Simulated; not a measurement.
# Where in k electrons pass: Ir(111) / one layer of Rh(111) / Ir(111)

Electrons pass Ir(111) / one layer of Rh(111) / Ir(111) along the stacking direction (PBEsol). Each point is one wave vector in the plane, which is kept on the way through; one spin is counted, at 0.01 eV from the Fermi level. The mesh has 30 × 30 points. All parts share one lattice in the plane, so those that would have another are stretched or squeezed there. The atoms stand where they were built, without relaxation. Spin–orbit coupling is left out.

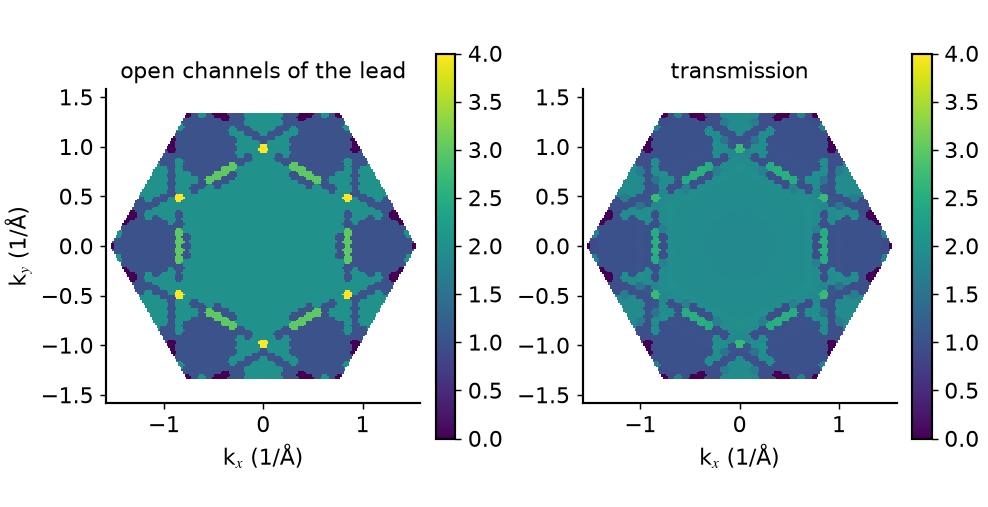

Averaged over the zone the lead offers 1.58 channels a cell and 1.5 pass, 94 %.

Unless a measurement is named, the values are calculated.

Run time: 5.9 min on 4 threads of Arm Neoverse N1, overloaded host (SCF and transmission, PBEsol, Ir8Rh, 9 atoms, k-mesh 16×16×2, cutoff 420 eV).
